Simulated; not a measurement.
# LaBi: what a guessed cell relaxes into, part 3 of 4

Aim: relax a trial structure of LaBi and see where it ends, then test the end with a random kick.

DFT PBE, scalar-relativistic, plane waves, PAW. The steps go on from the part before.

**7. Kicked and relaxed without symmetry**

Atoms are moved at random (σ = 0.05 Å a coordinate) and the cell is strained at random (σ = 1.5 % a component).

Contents of input.yaml:

```yaml
crystal:
  lattice:
    - [2.5252036795, 3.0366263648, 0.0060878723]
    - [0.0241190288, -0.0113144507, 4.3760119608]
    - [5.1602744248, -6.1635240342, 0.044579868]
  atoms:
    - { symbol: La, position: [0.0016737165, -0.011342847, 0.0010715478] }
    - { symbol: La, position: [1.0104613602, -0.0111323698, 0.5002431656] }
    - { symbol: Bi, position: [0.4925984685, 0.5097991549, 0.252879791] }
    - { symbol: Bi, position: [0.4952664548, 0.5126760618, 0.7458054956] }
basis:
  ecutwfc: 420
kpoints:
  mp_grid: { grid: [6, 6, 4] }
hamiltonian:
  xc: pbe
scf:
  occupations: { method: gaussian, width: 0.2 }
  lower_state_search: "off"
output:
  forces: true
  stress: true
  eigenvalues: true
relax:
  adjacent_minimum: "off"
  f_tol: 0.025
  max_steps: 60
  cell: { stress_tol: 0.25 }
```

On the command line:

```sh
> dft run input.yaml --threads 1 --pin off --max-ram 2560MiB --backend cpu --events-out ev --progress --plain --runs-dir out
```

The log of the run:

```text
Warning: RAYON_NUM_THREADS=1 ignored (pool sized by the plan → 1); use --threads N
Engine: dft, aarch64-unknown-linux-gnu
Pseudopotentials: kind: paw
Pseudopotential: La, paw, valence charge 11, recommended cutoff 420 eV (normal), La.paw
Pseudopotential: Bi, paw, valence charge 15, recommended cutoff 420 eV (normal), Bi.paw
Functional definition: PBE
  parameter kappa = 0.804
  parameter beta = 0.06672455060314922
  exchange = pbe_x(kappa = kappa, mu = beta*pi^2/3)
  correlation = pbe_c(beta = beta)
Crystal: 4 atoms, lattice volume = 136.675 Å³
Basis set: ecut = 420 eV, 2671 PW (Γ), exchange–correlation on 54×60×108 points (8 copies of the dense FFT grid, shifted against one another)
Bands: 32, of which v1, the nominal top of the filled ones, is band 26 counted from 1 (25 counted from 0)
Symmetry: 1 space group operations
Space group: P1 (ITA 1), of the structure as read, at distance tolerance 5.2e-5 Å
k-points: 76 of 144 (time reversal used)
Non-local potential: La, projectors of the file, l = 0: 3, l = 1: 2, l = 2: 2, l = 3: 3
Non-local potential: Bi, projectors of the file, l = 0: 2, l = 1: 2, l = 2: 2, l = 3: 2
PAW form: soft (Blöchl's): semilocal exchange-correlation on the pseudo side does not see the compensation charge
PAW one-centre angular grid: La, 590 points (default); XC on 64 Gauss nodes
PAW one-centre angular grid: Bi, 590 points (default); XC on 64 Gauss nodes
Initial density: superposition of atomic densities (neutral atoms: chi_scale 0, normalization atom), corrected by the library's trained network
Initial wavefunctions: pseudopotential atomic-orbital guess
Functional: x = pbe(κ = 0.804, μ = 0.2195149727645171), c = pbe(β = 0.06672455060314922)
SCF iter   1: F=—  HF=-37296.758876 eV  |F-HF|=—  |Δ(HF+E_count)|=         —  Δρ=2.58e-3  dr2=9.08e-3  ethr=1.77e-3  ⟨swp⟩=5.5  Hψ=10554  notcnv=0
preconditioner: auto → Kerker (q_TF=auto, 2.322 Å⁻¹)  [metal: Δε(μ)=0.002 eV  Ē_g=5.037 eV  σ=0.200 eV  W_gap=0.01  n_scr=30 (ndim 8)  ℏωp=12.7 eV  f_vac=0.000  D(μ)=1.51/eV (n_scr^D=2)]
SCF iter   2: F=—  HF=-37296.760996 eV  |F-HF|=—  |Δ(HF+E_count)|=   2.12e-3  Δρ=1.62e-3  dr2=3.50e-3  ethr=1.75e-5  ⟨swp⟩=2.1  Hψ=4904  notcnv=0
SCF iter   3: F=—  HF=-37296.762746 eV  |F-HF|=—  |Δ(HF+E_count)|=   1.75e-3  Δρ=3.19e-4  dr2=1.66e-4  ethr=6.74e-6  ⟨swp⟩=2.3  Hψ=3556  notcnv=0
SCF iter   4: F=—  HF=-37296.762776 eV  |F-HF|=—  |Δ(HF+E_count)|=   3.07e-5  Δρ=1.06e-4  dr2=1.42e-5  ethr=3.18e-7  ⟨swp⟩=2.2  Hψ=3955  notcnv=0
SCF iter   5: F=—  HF=-37296.762818 eV  |F-HF|=—  |Δ(HF+E_count)|=   4.19e-5  Δρ=2.33e-5  dr2=1.20e-6  ethr=2.73e-8  ⟨swp⟩=2.0  Hψ=3580  notcnv=0
SCF iter   6: F=—  HF=-37296.762818 eV  |F-HF|=—  |Δ(HF+E_count)|=   6.19e-8  Δρ=6.54e-6  dr2=1.51e-7  ethr=2.31e-9  ⟨swp⟩=2.2  Hψ=4104  notcnv=0
SCF iter   7: F=-37296.762818 eV  HF=-37296.762818 eV  |F-HF|=4.50e-9  |Δ(HF+E_count)|=   2.74e-8  Δρ=2.26e-6  dr2=1.27e-8  ethr=1.92e-10  ⟨swp⟩=14.0  Hψ=13457  notcnv=0
SCF 1 converged in 7 iterations: F = -37296.762818 eV  dr2 = 1.27e-8
relax step   1: F+E_penalty+E_count = -37296.76281812 eV  Δ(F+E_penalty+E_count) = +0.000e0 eV  max|allowed force component| = 3.222e-1 eV/Å  Δτ_max = 0.0000 Å  P = -0.703 GPa  Ω = 136.675 Å³  (7 SCF iters, dr2 threshold 1.00e-7 eV, accepted)
Crystal: 4 atoms, lattice volume = 133.571 Å³
Basis set: ecut = 420 eV, 2619 PW (Γ), exchange–correlation on 54×60×108 points (8 copies of the dense FFT grid, shifted against one another)
Initial density: handed on by an earlier stage of this run
Initial wavefunctions: those handed on with the density
iter 1 solved again at ethr=7.53e-5 eV; its pass at ethr=3.10e-3 eV (dr2=3.92e-2 eV) is discarded
SCF iter   1: F=—  HF=-37296.824782 eV  |F-HF|=—  |Δ(HF+E_count)|=         —  Δρ=4.19e-3  dr2=4.12e-2  ethr=7.53e-5  ⟨swp⟩=2.6  Hψ=17091  notcnv=0
preconditioner: auto → Kerker (q_TF=auto, 2.331 Å⁻¹)  [metal: Δε(μ)=0.068 eV  Ē_g=15.859 eV  σ=0.200 eV  W_gap=0.19  n_scr=30 (ndim 8)  ℏωp=22.3 eV  f_vac=0.000  D(μ)=1.43/eV (n_scr^D=2)]
SCF iter   2: F=—  HF=-37296.817624 eV  |F-HF|=—  |Δ(HF+E_count)|=   7.16e-3  Δρ=2.60e-3  dr2=1.81e-2  ethr=7.53e-5  ⟨swp⟩=1.0  Hψ=2436  notcnv=0
SCF iter   3: F=—  HF=-37296.812609 eV  |F-HF|=—  |Δ(HF+E_count)|=   5.01e-3  Δρ=4.43e-4  dr2=5.42e-4  ethr=3.48e-5  ⟨swp⟩=2.5  Hψ=4119  notcnv=0
SCF iter   4: F=—  HF=-37296.812538 eV  |F-HF|=—  |Δ(HF+E_count)|=   7.08e-5  Δρ=1.49e-4  dr2=5.16e-5  ethr=1.04e-6  ⟨swp⟩=2.3  Hψ=4394  notcnv=0
SCF iter   5: F=—  HF=-37296.812601 eV  |F-HF|=—  |Δ(HF+E_count)|=   6.23e-5  Δρ=4.21e-5  dr2=3.42e-6  ethr=9.93e-8  ⟨swp⟩=2.2  Hψ=3603  notcnv=0
SCF iter   6: F=-37296.812601 eV  HF=-37296.812601 eV  |F-HF|=1.60e-7  |Δ(HF+E_count)|=   6.30e-7  Δρ=1.24e-5  dr2=3.71e-7  ethr=7.69e-10  ⟨swp⟩=16.4  Hψ=19598  notcnv=0
SCF 2 converged in 6 iterations: F = -37296.812601 eV  dr2 = 3.71e-7
relax step   2: F+E_penalty+E_count = -37296.81260117 eV  Δ(F+E_penalty+E_count) = -4.978e-2 eV  max|allowed force component| = 1.061e-1 eV/Å  Δτ_max = 0.0790 Å  P = +0.510 GPa  Ω = 133.571 Å³  energy of the carried Pulay correction = +3.093e-4 eV  (6 SCF iters, dr2 threshold 4.00e-7 eV, accepted)
Crystal: 4 atoms, lattice volume = 134.826 Å³
Basis set: ecut = 420 eV, 2647 PW (Γ), exchange–correlation on 54×60×108 points (8 copies of the dense FFT grid, shifted against one another)
iter 1 solved again at ethr=3.19e-6 eV; its pass at ethr=3.10e-3 eV (dr2=1.66e-3 eV) is discarded
SCF iter   1: F=—  HF=-37296.819138 eV  |F-HF|=—  |Δ(HF+E_count)|=         —  Δρ=9.80e-4  dr2=2.04e-3  ethr=3.19e-6  ⟨swp⟩=3.6  Hψ=17713  notcnv=0
preconditioner: auto → Kerker (q_TF=auto, 2.328 Å⁻¹)  [metal: Δε(μ)=0.031 eV  Ē_g=5.078 eV  σ=0.200 eV  W_gap=0.09  n_scr=30 (ndim 8)  ℏωp=12.8 eV  f_vac=0.000  D(μ)=1.45/eV (n_scr^D=2)]
SCF iter   2: F=—  HF=-37296.818736 eV  |F-HF|=—  |Δ(HF+E_count)|=   4.02e-4  Δρ=5.76e-4  dr2=7.13e-4  ethr=3.19e-6  ⟨swp⟩=2.5  Hψ=3609  notcnv=0
SCF iter   3: F=—  HF=-37296.818546 eV  |F-HF|=—  |Δ(HF+E_count)|=   1.90e-4  Δρ=1.16e-4  dr2=3.75e-5  ethr=1.37e-6  ⟨swp⟩=2.8  Hψ=4339  notcnv=0
SCF iter   4: F=—  HF=-37296.818611 eV  |F-HF|=—  |Δ(HF+E_count)|=   6.47e-5  Δρ=3.73e-5  dr2=3.85e-6  ethr=7.22e-8  ⟨swp⟩=2.7  Hψ=4209  notcnv=0
SCF iter   5: F=-37296.818610 eV  HF=-37296.818610 eV  |F-HF|=1.35e-7  |Δ(HF+E_count)|=   2.17e-7  Δρ=1.14e-5  dr2=3.49e-7  ethr=7.69e-10  ⟨swp⟩=12.6  Hψ=18885  notcnv=0
SCF 3 converged in 5 iterations: F = -37296.818610 eV  dr2 = 3.49e-7
relax step   3: F+E_penalty+E_count = -37296.81861035 eV  Δ(F+E_penalty+E_count) = -6.009e-3 eV  max|allowed force component| = 1.617e-2 eV/Å  Δτ_max = 0.0167 Å  P = -0.075 GPa  Ω = 134.826 Å³  energy of the carried Pulay correction = +1.833e-4 eV  (5 SCF iters, dr2 threshold 4.00e-7 eV, accepted)
Crystal: 4 atoms, lattice volume = 134.843 Å³
Basis set: ecut = 420 eV, 2653 PW (Γ), exchange–correlation on 54×60×108 points (8 copies of the dense FFT grid, shifted against one another)
iter 1 solved again at ethr=2.18e-5 eV; its pass at ethr=3.10e-3 eV (dr2=1.13e-2 eV) is discarded
SCF iter   1: F=—  HF=-37296.827576 eV  |F-HF|=—  |Δ(HF+E_count)|=         —  Δρ=2.20e-3  dr2=1.19e-2  ethr=2.18e-5  ⟨swp⟩=3.3  Hψ=19252  notcnv=0
preconditioner: auto → Kerker (q_TF=auto, 2.328 Å⁻¹)  [metal: Δε(μ)=0.026 eV  Ē_g=15.851 eV  σ=0.200 eV  W_gap=0.07  n_scr=32 (ndim 8)  ℏωp=22.2 eV  f_vac=0.000  D(μ)=1.41/eV (n_scr^D=2)]
SCF iter   2: F=—  HF=-37296.825765 eV  |F-HF|=—  |Δ(HF+E_count)|=   1.81e-3  Δρ=1.38e-3  dr2=5.00e-3  ethr=2.18e-5  ⟨swp⟩=1.0  Hψ=2436  notcnv=0
SCF iter   3: F=—  HF=-37296.824428 eV  |F-HF|=—  |Δ(HF+E_count)|=   1.34e-3  Δρ=1.91e-4  dr2=8.38e-5  ethr=9.61e-6  ⟨swp⟩=2.1  Hψ=3627  notcnv=0
SCF iter   4: F=—  HF=-37296.824486 eV  |F-HF|=—  |Δ(HF+E_count)|=   5.80e-5  Δρ=6.54e-5  dr2=6.29e-6  ethr=1.61e-7  ⟨swp⟩=2.1  Hψ=4340  notcnv=0
SCF iter   5: F=-37296.824488 eV  HF=-37296.824487 eV  |F-HF|=3.14e-8  |Δ(HF+E_count)|=   1.93e-6  Δρ=1.34e-5  dr2=3.05e-7  ethr=6.04e-10  ⟨swp⟩=13.0  Hψ=19754  notcnv=0
SCF 4 converged in 5 iterations: F = -37296.824488 eV  dr2 = 3.05e-7
relax step   4: F+E_penalty+E_count = -37296.82448751 eV  Δ(F+E_penalty+E_count) = -5.877e-3 eV  max|allowed force component| = 1.212e-3 eV/Å  Δτ_max = 0.0105 Å  P = -0.073 GPa  Ω = 134.843 Å³  energy of the carried Pulay correction = +1.817e-4 eV  (5 SCF iters, dr2 threshold 3.14e-7 eV, accepted)
Crystal: 4 atoms, lattice volume = 134.411 Å³
Basis set: ecut = 420 eV, 2639 PW (Γ), exchange–correlation on 54×60×108 points (8 copies of the dense FFT grid, shifted against one another)
iter 1 solved again at ethr=3.40e-6 eV; its pass at ethr=3.10e-3 eV (dr2=1.77e-3 eV) is discarded
SCF iter   1: F=—  HF=-37296.828114 eV  |F-HF|=—  |Δ(HF+E_count)|=         —  Δρ=9.06e-4  dr2=1.89e-3  ethr=3.40e-6  ⟨swp⟩=3.6  Hψ=18505  notcnv=0
preconditioner: auto → Kerker (q_TF=auto, 2.329 Å⁻¹)  [metal: Δε(μ)=0.047 eV  Ē_g=15.840 eV  σ=0.200 eV  W_gap=0.13  n_scr=32 (ndim 8)  ℏωp=22.2 eV  f_vac=0.000  D(μ)=1.41/eV (n_scr^D=2)]
SCF iter   2: F=—  HF=-37296.827822 eV  |F-HF|=—  |Δ(HF+E_count)|=   2.92e-4  Δρ=5.89e-4  dr2=8.48e-4  ethr=3.40e-6  ⟨swp⟩=1.0  Hψ=2432  notcnv=0
SCF iter   3: F=—  HF=-37296.827602 eV  |F-HF|=—  |Δ(HF+E_count)|=   2.20e-4  Δρ=8.75e-5  dr2=1.12e-5  ethr=1.63e-6  ⟨swp⟩=2.4  Hψ=3722  notcnv=0
SCF iter   4: F=—  HF=-37296.827676 eV  |F-HF|=—  |Δ(HF+E_count)|=   7.37e-5  Δρ=2.58e-5  dr2=9.85e-7  ethr=2.15e-8  ⟨swp⟩=2.3  Hψ=4209  notcnv=0
SCF iter   5: F=-37296.827676 eV  HF=-37296.827676 eV  |F-HF|=1.59e-9  |Δ(HF+E_count)|=   3.07e-7  Δρ=5.95e-6  dr2=5.81e-8  ethr=7.69e-10  ⟨swp⟩=12.7  Hψ=16709  notcnv=0
SCF 5 converged in 5 iterations: F = -37296.827676 eV  dr2 = 5.81e-8
relax step   5: F+E_penalty+E_count = -37296.82767611 eV  Δ(F+E_penalty+E_count) = -3.189e-3 eV  max|allowed force component| = 7.286e-4 eV/Å  Δτ_max = 0.0004 Å  P = -0.100 GPa  Ω = 134.411 Å³  energy of the carried Pulay correction = +2.248e-4 eV  (5 SCF iters, dr2 threshold 4.00e-7 eV, accepted)
Crystal: 4 atoms, lattice volume = 133.624 Å³
Basis set: ecut = 420 eV, 2621 PW (Γ), exchange–correlation on 54×60×108 points (8 copies of the dense FFT grid, shifted against one another)
iter 1 solved again at ethr=5.48e-6 eV; its pass at ethr=3.10e-3 eV (dr2=2.85e-3 eV) is discarded
SCF iter   1: F=—  HF=-37296.829170 eV  |F-HF|=—  |Δ(HF+E_count)|=         —  Δρ=9.88e-4  dr2=3.02e-3  ethr=5.48e-6  ⟨swp⟩=3.1  Hψ=18841  notcnv=0
preconditioner: auto → Kerker (q_TF=auto, 2.331 Å⁻¹)  [metal: Δε(μ)=0.005 eV  Ē_g=15.841 eV  σ=0.200 eV  W_gap=0.02  n_scr=32 (ndim 8)  ℏωp=22.3 eV  f_vac=0.000  D(μ)=1.40/eV (n_scr^D=2)]
SCF iter   2: F=—  HF=-37296.828644 eV  |F-HF|=—  |Δ(HF+E_count)|=   5.26e-4  Δρ=6.32e-4  dr2=1.22e-3  ethr=5.48e-6  ⟨swp⟩=1.3  Hψ=2462  notcnv=0
SCF iter   3: F=—  HF=-37296.828328 eV  |F-HF|=—  |Δ(HF+E_count)|=   3.16e-4  Δρ=1.10e-4  dr2=2.18e-5  ethr=2.35e-6  ⟨swp⟩=2.1  Hψ=3150  notcnv=0
SCF iter   4: F=—  HF=-37296.828398 eV  |F-HF|=—  |Δ(HF+E_count)|=   6.94e-5  Δρ=3.38e-5  dr2=2.66e-6  ethr=4.18e-8  ⟨swp⟩=2.3  Hψ=4122  notcnv=0
SCF iter   5: F=-37296.828398 eV  HF=-37296.828398 eV  |F-HF|=1.60e-8  |Δ(HF+E_count)|=   2.29e-8  Δρ=7.03e-6  dr2=6.34e-8  ethr=4.26e-10  ⟨swp⟩=10.4  Hψ=17948  notcnv=0
the search or the solves at the SCF's close seem to have found levels that the self-consistency loop had missed (the run counts 1). By its estimate they hold under 1e-12 electrons; where the run keeps them, the occupations were computed again with them
SCF 6 converged in 5 iterations: F = -37296.828398 eV  dr2 = 6.34e-8
relax step   6: F+E_penalty+E_count = -37296.82839786 eV  Δ(F+E_penalty+E_count) = -7.217e-4 eV  max|allowed force component| = 3.476e-4 eV/Å  Δτ_max = 0.0005 Å  P = -0.011 GPa  Ω = 133.624 Å³  energy of the carried Pulay correction = +3.039e-4 eV  (5 SCF iters, dr2 threshold 2.21e-7 eV, accepted)
Basis set: ecut = 420 eV, 2621 PW (Γ), exchange–correlation on 54×60×120 points (8 copies of the dense FFT grid, shifted against one another)
Initial wavefunctions: pseudopotential atomic-orbital guess (no wavefunctions were taken with the density)
iter 1 solved again at ethr=3.71e-8 eV; its pass at ethr=3.10e-3 eV (dr2=1.93e-5 eV) is discarded
SCF iter   1: F=—  HF=-37296.827724 eV  |F-HF|=—  |Δ(HF+E_count)|=         —  Δρ=1.81e-4  dr2=1.36e-6  ethr=3.71e-8  ⟨swp⟩=8.4  Hψ=22071  notcnv=0
preconditioner: auto → Kerker (q_TF=auto, 2.331 Å⁻¹)  [metal: Δε(μ)=0.011 eV  Ē_g=15.854 eV  σ=0.200 eV  W_gap=0.03  n_scr=32 (ndim 8)  ℏωp=22.3 eV  f_vac=0.000  D(μ)=1.39/eV (n_scr^D=2)]
SCF iter   2: F=—  HF=-37296.827974 eV  |F-HF|=—  |Δ(HF+E_count)|=   2.50e-4  Δρ=9.20e-5  dr2=3.72e-7  ethr=2.62e-9  ⟨swp⟩=1.4  Hψ=2660  notcnv=0
SCF iter   3: F=—  HF=-37296.828055 eV  |F-HF|=—  |Δ(HF+E_count)|=   8.05e-5  Δρ=1.73e-6  dr2=4.76e-9  ethr=7.16e-10  ⟨swp⟩=2.3  Hψ=3862  notcnv=0
SCF iter   4: F=—  HF=-37296.828055 eV  |F-HF|=—  |Δ(HF+E_count)|=   1.48e-9  Δρ=8.18e-7  dr2=1.18e-9  ethr=1.92e-12  ⟨swp⟩=5.5  Hψ=10928  notcnv=0
SCF iter   5: F=-37296.828055 eV  HF=-37296.828055 eV  |F-HF|=1.46e-11  |Δ(HF+E_count)|=   1.78e-9  Δρ=1.49e-7  dr2=3.04e-11  ethr=1.92e-12  ⟨swp⟩=4.8  Hψ=8802  notcnv=0
SCF 7 converged in 5 iterations: F = -37296.828055 eV  dr2 = 3.04e-11
relax step   7: F+E_penalty+E_count = -37296.82805456 eV  Δ(F+E_penalty+E_count) = +3.433e-4 eV  max|allowed force component| = 3.477e-4 eV/Å  Δτ_max = 0.0000 Å  P = -0.011 GPa  Ω = 133.624 Å³  stress off target by 2.07e-1 GPa  SCF on the basis re-selected at this cell (its energy is not comparable with the rows above)  (5 SCF iters)
basis re-selected at this cell: Δ(F+E_penalty+E_count) = +3.433e-4 eV, ΔP = +0.000 GPa vs the last step (what re-selecting the basis moved, of the pressure what is left beyond the Pulay correction that the steps carried, after the strain that the cell walked since its last selection, with what the two solves' SCF thresholds leave and, on support functions, any second-order correction that the steps lacked; it is no measure of the basis error at this ecutwfc). The dense FFT grid was sized anew with the basis: this SCF ran on 27×30×60 points, the steps before it on 27×30×54, so part of this shift can come from that change (see relax.cell in the input reference). This SCF's stress stands 2.07e-1 GPa from its target on what of the cell is left free (relax.cell.stress_tol is 2.50e-1 GPa) and its largest allowed force component is 3.48e-4 eV/Å (relax.f_tol is 2.50e-2 eV/Å): within both
SCF converged after 5 iterations
Free energy (F): -37296.828055 eV
Harris-Foulkes:  -37296.828055 eV  (|F-HF|=1.46e-11)
Internal energy: -37296.800165 eV  (E = F + TS)
E sigma→0 (E₀):  -37296.814110 eV
Entropy (-TS):   -0.027889 eV (-6.972 meV/atom)
Fermi energy:    11.558950 eV
--- Per-component energies (eV) ---
  E_band       = -236.673842
  E_kinetic    = 990.716571
  E_local      = -3632.780104  (includes V_loc(G=0)·N_el)
  E_nonlocal   = 1308.185018
  E_hartree    = 1190.691902
  E_xc         = -580.077614
  E_vxc        = -582.663407  (∫ρ·V_xc dr)
  E_paw        = -32161.449667  (= ΣΔE_a)
  E_vpaw       = -701.514856  (= ΣTr[D̂ρ^β])
  E_aug_tail   = -0.000869  (compensation charges beyond the density's cutoff)
  E_ewald      = -4412.085403
  E_smearing   = -0.027889  (= −TS)
  E_closure    = -0.000000  (closes the sum)
  Σ components = -37296.828055   (vs F -37296.828055, Δ=0.00e0)
--- Forces (eV/Å), atoms counted from 1 ---
  atom   1  La    -0.00020263    -0.00002575    -0.00004370
  atom   2  La    -0.00022296     0.00016383    -0.00004455
  atom   3  Bi     0.00034772    -0.00012661     0.00005137
  atom   4  Bi     0.00007783    -0.00001157     0.00003691
  max |Σ_I F_I| component: 9.66e-8 eV/Å
--- Stress (GPa, compression-positive) ---
        0.086683       0.036219      -0.002471
        0.036219       0.086460       0.004549
       -0.002471       0.004549      -0.206563
  P = ⅓ Tr σ = -0.0111 GPa (-0.111 kbar)
--- Band table (eV; the first three rows and the last of 76) ---
  k-point 0: bands = ["-21.5141", "-21.4924", "-10.5820", "-10.5762", "-10.5396", "-10.5338", "-10.5305", "-10.5282", "-10.5247", "-10.5093", "-10.4839", "-10.4752", "-5.5383", "-5.1413", "-5.1214", "-5.0614", "-4.8794", "-4.8611", "0.4449", "1.4330", "7.5036", "9.9861", "10.8474", "10.8880", "11.0903", "11.2378", "11.5932", "12.4149", "12.6664", "12.8750", "13.0644", "13.0731"]
  k-point 1: bands = ["-21.5109", "-21.4955", "-10.5810", "-10.5768", "-10.5377", "-10.5328", "-10.5307", "-10.5296", "-10.5230", "-10.5118", "-10.4830", "-10.4769", "-5.4812", "-5.1864", "-5.1297", "-5.0732", "-4.8778", "-4.8643", "0.5758", "1.2685", "7.8921", "10.1315", "10.2278", "10.8959", "10.9476", "11.0016", "11.8221", "12.4204", "12.4543", "12.9760", "13.0343", "13.0670"]
  k-point 2: bands = ["-21.5033", "-21.5032", "-10.5787", "-10.5787", "-10.5335", "-10.5334", "-10.5314", "-10.5314", "-10.5178", "-10.5177", "-10.4804", "-10.4803", "-5.3380", "-5.3379", "-5.1015", "-5.1015", "-4.8717", "-4.8717", "0.9061", "0.9061", "8.9100", "8.9101", "10.5236", "10.5236", "10.9703", "10.9704", "12.1932", "12.1932", "12.6396", "12.6396", "13.0645", "13.0645"]
  k-point 75: bands = ["-21.4321", "-21.4320", "-10.5693", "-10.5693", "-10.5606", "-10.5606", "-10.5243", "-10.5243", "-10.4921", "-10.4921", "-10.4645", "-10.4645", "-5.5246", "-5.5246", "-5.2527", "-5.2527", "-5.1392", "-5.1391", "1.7823", "1.7824", "8.4612", "8.4612", "8.8924", "8.8925", "9.6679", "9.6680", "12.3746", "12.3746", "13.0921", "13.0921", "13.1122", "13.1123"]
--- Relaxed structure (6 steps of the walk, 6 accepted, 1 SCFs on fresh bases) ---
  F+E_penalty+E_count = -37296.82805456 eV   max|allowed force component| = 3.477e-4 eV/Å   (the final SCF, on the basis selected at the relaxed cell)
  cell:  # Å, volume = 133.6244 Å³
    - [2.4228309246940642, 2.902658331371252, -0.00600697189170332]
    - [-0.0007619514105132209, -0.00822869103403113, 4.306809468040232]
    - [5.4351694732595535, -6.2942746729907055, 0.008335348476314668]
  atoms:
    - { symbol: La, position: [1.6578091769856437e-5, 1.6405576276623693e-6, 3.06118356605619e-6] }
    - { symbol: La, position: [0.9999851270305807, 1.894339858184461e-6, 0.5000068305307745] }
    - { symbol: Bi, position: [0.49999597089643316, 0.4999977525537605, 0.2499922431619625] }
    - { symbol: Bi, position: [0.5000023239812158, 0.49999871244875355, 0.7499978651236968] }
```

Wall time 4.5 min (1 thread of Arm Neoverse V2, shared host); peak memory 0.54 GiB.

Relaxation path:

| step | E - E(step 1) (eV/cell) | largest force component (eV/Å) | pressure (GPa) | volume (Å³) |
| --- | --- | --- | --- | --- |
| 1 | 0.0000 | 0.3222 | -0.70 | 136.68 |
| 2 | -0.0498 | 0.1061 | 0.51 | 133.57 |
| 3 | -0.0558 | 0.0162 | -0.07 | 134.83 |
| 4 | -0.0617 | 0.0012 | -0.07 | 134.84 |
| 5 | -0.0649 | 0.0007 | -0.10 | 134.41 |
| 6 | -0.0656 | 0.0003 | -0.01 | 133.62 |
| 7 | -0.0652 | 0.0003 | -0.01 | 133.62 |

Step 1 is the start. Step 7 repeats the geometry before it on a plane-wave basis chosen anew for that cell, so its energy need not be comparable with the rows above.

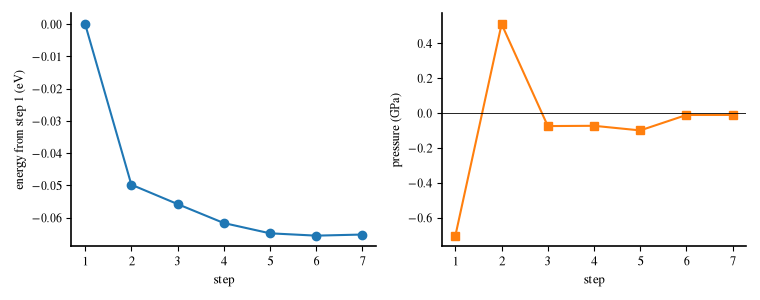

Energy and pressure along the relaxation.

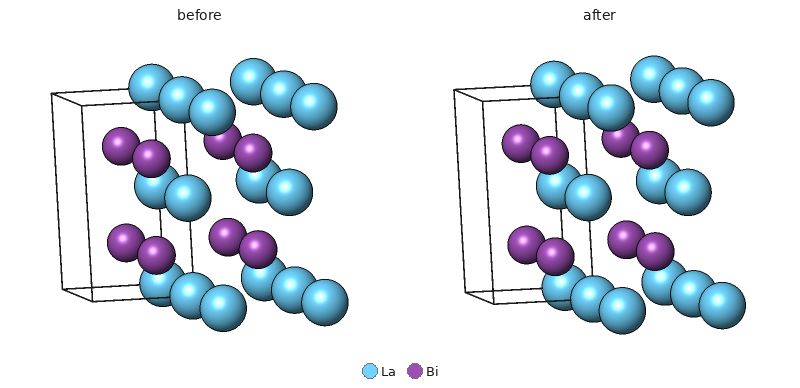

Before and after, at one scale.

|  | before | after | change |
| --- | --- | --- | --- |
| a (Å) | 3.949 | 3.781 | -4.3 % |
| b (Å) | 4.376 | 4.307 | -1.6 % |
| c (Å) | 8.039 | 8.316 | +3.5 % |
| α (°) | 89.37 | 89.87 | +0.6 % |
| β (°) | 100.32 | 99.34 | -1.0 % |
| γ (°) | 89.82 | 90.18 | +0.4 % |
| volume (Å³/atom) | 34.17 | 33.41 | -2.2 % |
| shortest distance (Å) | 3.230 | 3.354 | +3.8 % |
| space group (0.01 Å) | P1 | P-1 | changed |

Against the unmoved cell on the same mesh the energy changed by -4.7 meV/atom and the volume by -1.0 %. At a tolerance of 0.1 Å, which suits this loose relaxation, its space group is P2/m. The end is relaxed again on a finer mesh, to see whether the gain is real. In a metal a coarse mesh leaves noise of tens of meV/atom between unlike cells.

[end of part 3 of 4]
